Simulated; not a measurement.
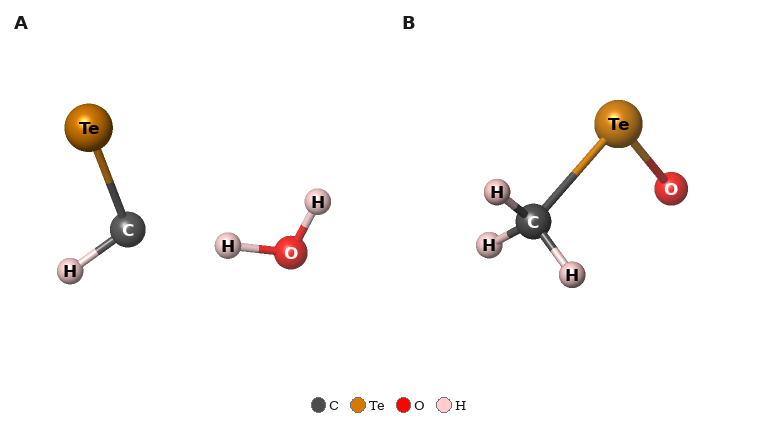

2 stationary structures of one formula. Charge −1, singlet. Geometries: PBE-D4/def2-SVPD. Electronic energies: PBE-D4/def2-SVPD, without zero-point energy. No frequency run is at hand to confirm each as a minimum.

> Rank them by energy, lowest first.

B is lowest; A lies 19.3 kcal/mol above it (Cs).

Cost: of two timed runs behind this (inputs of 6 atoms), the shorter took 22 s of wall time and the longer 49 s, on 2 threads of Intel Xeon 6975P-C. The hosts were shared with other jobs. The program was a development build.
